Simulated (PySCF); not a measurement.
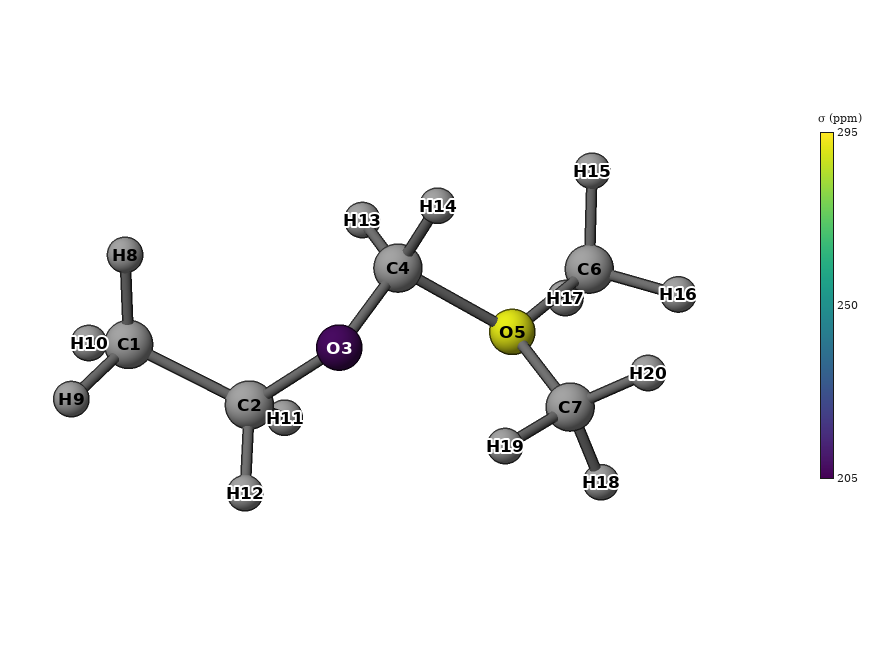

Atoms are coloured by their isotropic NMR shieldings (O only, the others grey). State: charge +1, singlet. Geometry: a frame of a GFN2-xTB molecular-dynamics simulation, not a minimum. Method: GIAO PBE0/pcSseg-1 NMR shielding, non-relativistic, gas phase (PySCF 2.14.0).

Give the isotropic NMR shieldings of the O atoms atom by atom.

```json
{"atom": "O3", "σ (ppm)": "207.7"}
{"atom": "O5", "σ (ppm)": "290.5"}
```

Run time: the PBE0/pcSseg-1 NMR shielding run behind this (20 atoms in its input) needed 16 s of wall time on one thread of Intel Xeon 6975P-C, with a peak memory of 0.85 GiB. The host was shared with other jobs, which can slow a run.
